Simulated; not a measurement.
# C10H18NiO6 (cis-Ni(H2O)2(acac)2) (triplet): what the fields show

Input file:

```
crystal:
  periodic: [false, false, false]
  atoms:
    - {symbol: Ni, position_ang: [0.838853, 0.028250, 0.691925]}
    - {symbol: O, position_ang: [0.938417, -0.440230, 2.905279]}
    - {symbol: H, position_ang: [0.907668, -1.364182, 2.548279]}
    - {symbol: H, position_ang: [-0.009017, -0.220091, 3.014518]}
    - {symbol: O, position_ang: [2.954219, 0.468240, 1.044400]}
    - {symbol: H, position_ang: [2.860066, 0.337513, 2.011529]}
    - {symbol: H, position_ang: [2.713376, 1.419075, 0.941451]}
    - {symbol: O, position_ang: [-1.142587, -0.052450, 0.963494]}
    - {symbol: C, position_ang: [-1.904413, 0.940802, 0.694312]}
    - {symbol: C, position_ang: [-3.382731, 0.614570, 0.617290]}
    - {symbol: C, position_ang: [-1.485507, 2.277294, 0.477169]}
    - {symbol: C, position_ang: [-0.156376, 2.753655, 0.581731]}
    - {symbol: C, position_ang: [0.123313, 4.227475, 0.379714]}
    - {symbol: O, position_ang: [0.862272, 2.027676, 0.851969]}
    - {symbol: H, position_ang: [-4.018825, 1.505743, 0.462283]}
    - {symbol: H, position_ang: [-3.550695, -0.101876, -0.213901]}
    - {symbol: H, position_ang: [-3.695195, 0.095281, 1.546474]}
    - {symbol: H, position_ang: [-2.264781, 3.015625, 0.244063]}
    - {symbol: H, position_ang: [-0.793446, 4.825672, 0.224041]}
    - {symbol: H, position_ang: [0.789822, 4.351633, -0.499476]}
    - {symbol: H, position_ang: [0.675748, 4.624400, 1.256109]}
    - {symbol: O, position_ang: [0.983528, -1.956677, 0.800749]}
    - {symbol: C, position_ang: [0.763344, -2.727955, -0.201213]}
    - {symbol: C, position_ang: [0.724249, -4.207877, 0.114462]}
    - {symbol: C, position_ang: [0.574607, -2.295206, -1.531074]}
    - {symbol: C, position_ang: [0.610046, -0.949363, -1.991447]}
    - {symbol: C, position_ang: [0.457127, -0.687469, -3.477652]}
    - {symbol: O, position_ang: [0.774491, 0.091478, -1.274673]}
    - {symbol: H, position_ang: [0.531572, -4.834074, -0.775891]}
    - {symbol: H, position_ang: [1.688493, -4.513305, 0.571236]}
    - {symbol: H, position_ang: [-0.062804, -4.402123, 0.872607]}
    - {symbol: H, position_ang: [0.406973, -3.073934, -2.287450]}
    - {symbol: H, position_ang: [0.187381, -1.593094, -4.052228]}
    - {symbol: H, position_ang: [1.411308, -0.282073, -3.876413]}
    - {symbol: H, position_ang: [-0.310484, 0.097585, -3.633665]}
basis:
  gaussian: {orbitals: def2-TZVP, fitting: {mean_field: def2-universal-jkfit}, initial_orbitals: start.molden}
magnetization: {spin_polarized: true, initial_magnetization: 2}
hamiltonian: {xc: pbe0, dispersion: d4}
scf: {omitted_lower_state_checks: [starts]}
output: {orbitals: {seedname: orbitals}}
```

Launched as:

```sh
dft run in.yaml --threads 2 --pin off --events-out ev --progress --plain --max-ram 22528MiB --backend cuda --devices 0, --max-vram 18GiB
```

Geometry: PBE-D4/def2-SVP.

Computed with UKS PBE0-D4/def2-TZVP.

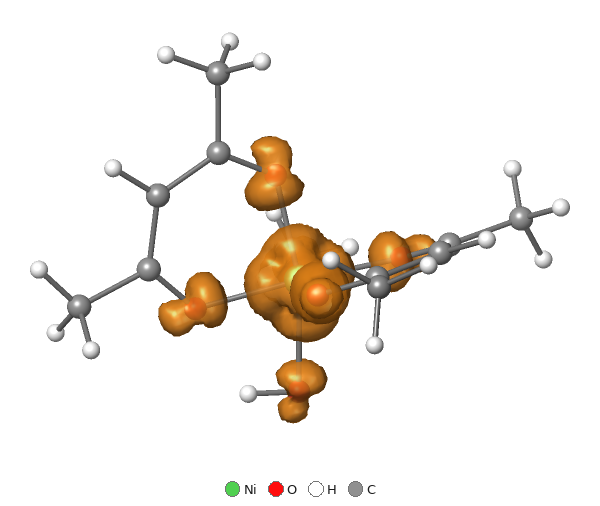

Figure 1. Isosurface of the spin density at +0.02 e/Å³ (orange), seen from one side.

Question: Describe the spin distribution.

Answer: The unpaired spin (2 electrons) lies mostly on Ni1 (about 1.7), in electrons by Hirshfeld's partition.

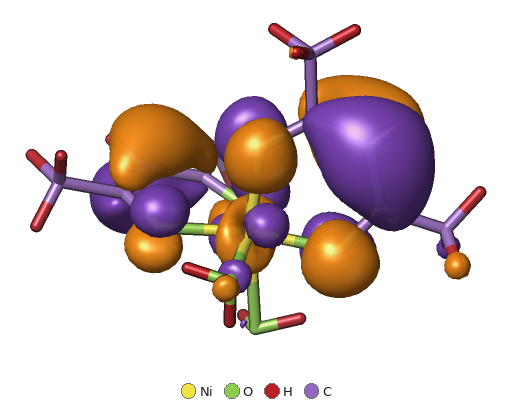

Figure 2. The HOMO (β) at ±0.06 Å⁻³ᐟ² (orange and purple are the two phases), seen at a tilt.

Question: Describe this orbital and give its energy.

Answer: It lies mainly on C25 (about 25 %), O28 (about 10 %), O22 (about 10 %), Ni1 (about 10 %), C11 (about 10 %) and C23 (about 10 %). Its energy is −6.19 eV.

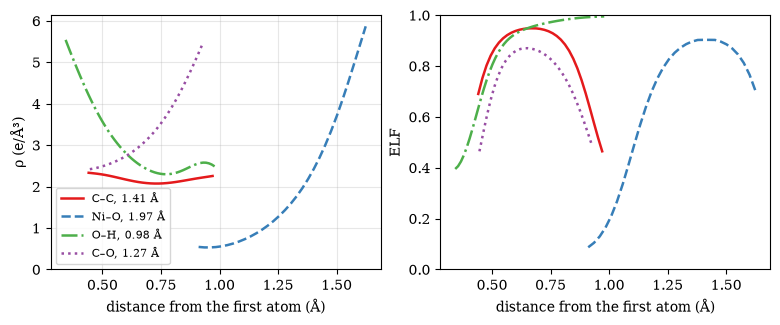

Figure 3. Total electron density and electron localisation function along straight lines between neighbouring atoms. The curves leave out the atomic cores.

Question: What can be read from the curves?

Answer: C–C (1.41 Å): the density is about 2.1 e/Å³ at the midpoint; the ELF peaks at about 0.95 between the atoms; a covalent bond.
Ni–O (1.97 Å): the density is about 0.54 e/Å³ at the midpoint; the ELF peaks at about 0.90 in the valence shell of O, 0.6 Å from its nucleus, and is about 0.15 at the midpoint.
O–H (0.98 Å): ρ at the midpoint is about 3.7 e/Å³; the ELF climbs to about 1 towards the hydrogen, as it does in any bond to H (a covalent bond by its length).
C–O (1.27 Å): ρ at the midpoint is about 2.9 e/Å³; the ELF peaks at about 0.85 between the atoms: a polar covalent bond.

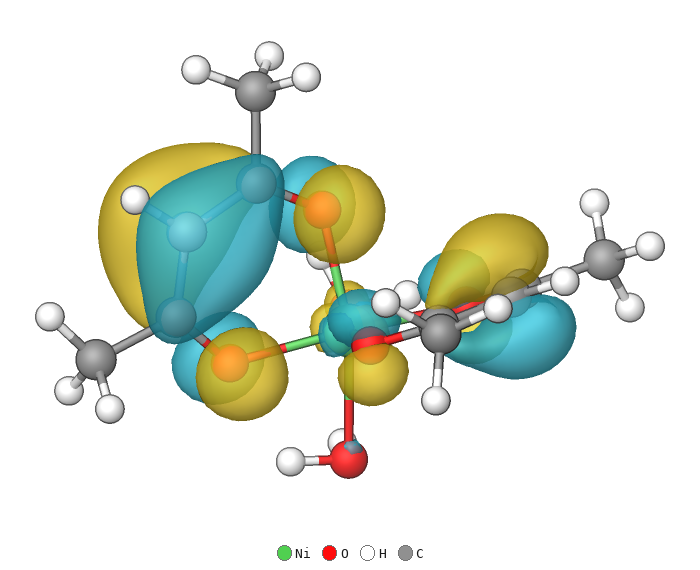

Figure 4. The HOMO−1 (β) at ±0.08 Å⁻³ᐟ² (yellow and cyan are the two phases), seen from one side.

Question: What is the character of this orbital?

Answer: Its weight (Hirshfeld) is mainly on C11 (about 30 %), O8 (about 10 %), O14 (about 10 %), C25 (about 10 %), C12 (about 10 %) and C9 (about 5 %). Its energy is −6.42 eV.

Run time: the PBE0-D4/def2-TZVP single point behind this (35 atoms in its input) took 11 s (wall time) on one NVIDIA H100 GPU, with 2 threads of AMD EPYC 7R13. The host and GPU were shared with other jobs. The program was a development build.
